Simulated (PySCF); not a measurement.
C₆H₉Br

```xyz
16

Br    2.8732   -0.9365    0.3894
C     0.9335   -0.8454    0.3463
C     0.3391    0.4494    0.9135
C    -1.1548    0.1481    0.7725
C    -1.1507   -0.4368   -0.6625
C     0.3445   -0.3161   -0.9669
C     0.6574    1.0951   -0.4445
H     0.5725   -1.7976    0.7331
H     0.6833    0.8723    1.8530
H    -1.7582    1.0510    0.8548
H    -1.5041   -0.5686    1.5158
H    -1.4964   -1.4701   -0.6943
H    -1.7521    0.1492   -1.3560
H     0.6949   -0.6691   -1.9325
H     1.7001    1.3802   -0.5573
H     0.0102    1.9037   -0.7758
```

Geometry: GFN2-xTB.

Method: PySCF 2.14.0, PBE0/pcSseg-1, SCF density, gas phase, non-relativistic.

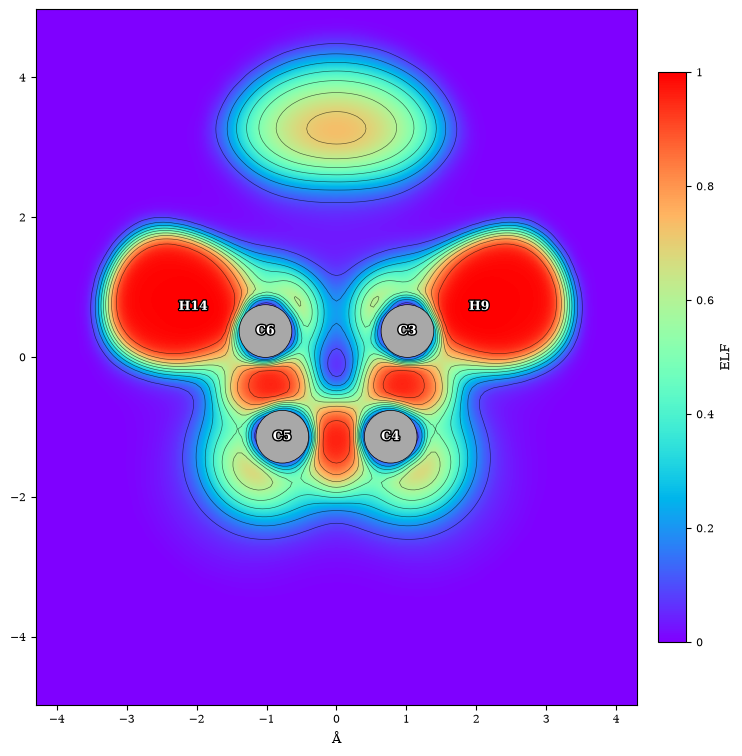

Figure 1. Electron localisation function on the plane of atoms C3, C4 and C5. Grey discs cover the atomic cores.

**What do the fields say about this system?**

The section cuts through C and H sites. C–C (1.53 Å): the ELF peaks at about 0.95 between the atoms: a shared electron pair. C–H (1.09 Å): the ELF climbs to about 1 towards the hydrogen, as it does in any bond to H; a covalent bond by its length.

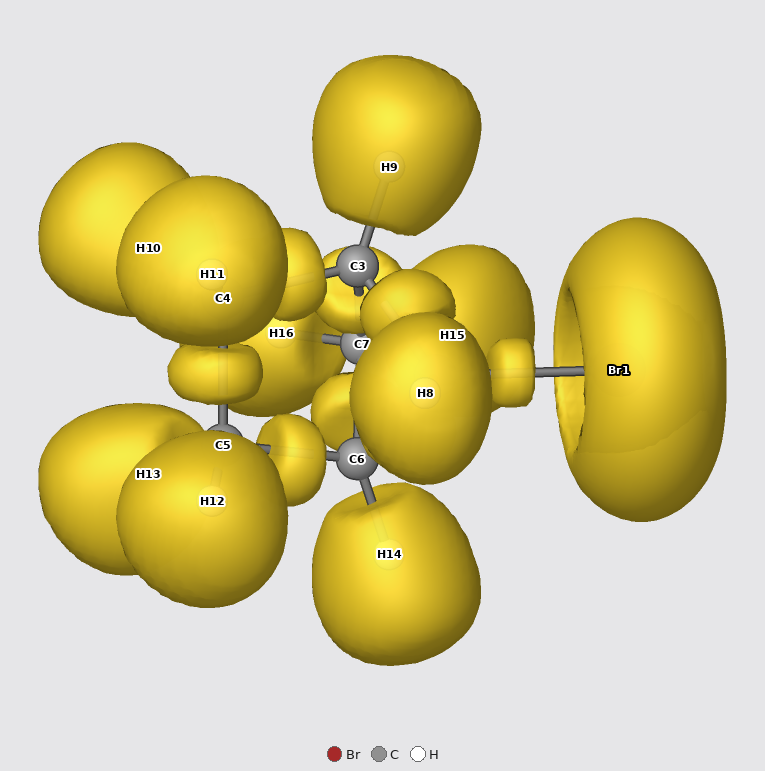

Figure 2. Isosurface of the electron localisation function at 0.75 (yellow), seen at a tilt. Only the valence region is drawn (cores and ρ < 0.01 e/Å³ removed).

**Identify the bonds, lone pairs and shells in this picture.**

The surface consists of one region between bonded Br–C atoms (shared pairs), seven regions between bonded C–C atoms (shared pairs), nine regions around hydrogen nuclei and one ring or bowl of non-bonding electrons around Br. Profiles from the grid: C–Br (1.94 Å): the ELF peaks at about 0.85 between the atoms; a shared electron pair.

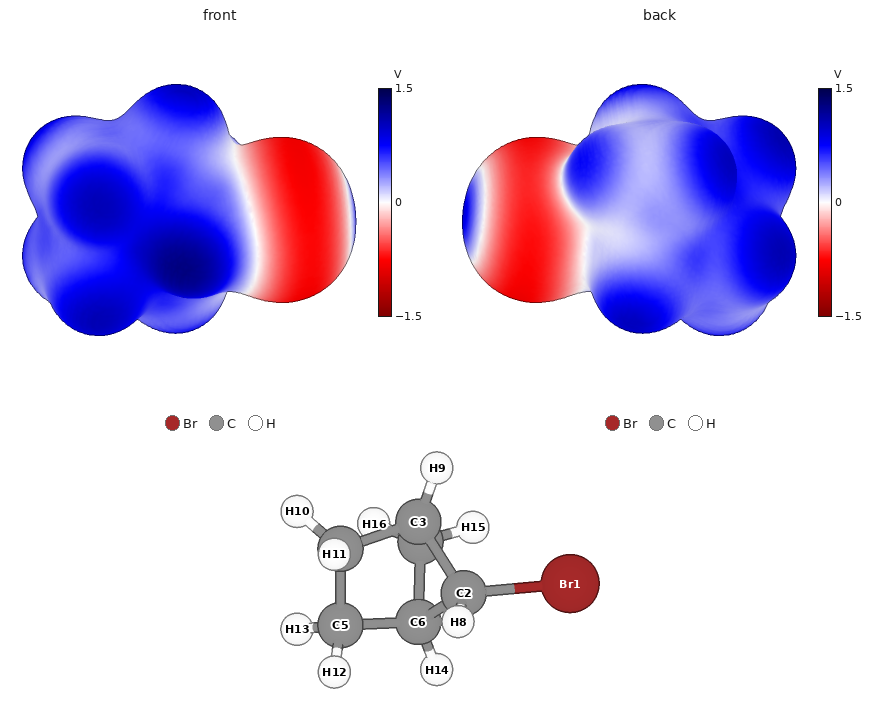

Figure 3. The molecular electrostatic potential painted on the density surface at 0.004 e/bohr³, seen from the front and from behind; the colour scale runs from red (negative) to blue (positive). The bare structure is drawn below in the same view.

**Which sites attract a positive test charge, and which a negative one?**

A positive charge is drawn to the negative regions and a negative charge to the positive ones. The most negative region (about −0.8 V) lies over Br1, the most positive (about +1.2 V) over H8. Br1 shows a σ-hole: about +0.8 V at the tip opposite its bond, against about −0.7 V on its flanks.

Timing: the PBE0/pcSseg-1 NMR shielding run behind this (16 atoms in its input) took 52 s on one thread of Intel Xeon Platinum 8259CL, with a peak memory of 0.77 GiB. The host was shared with other jobs, which can slow a run.
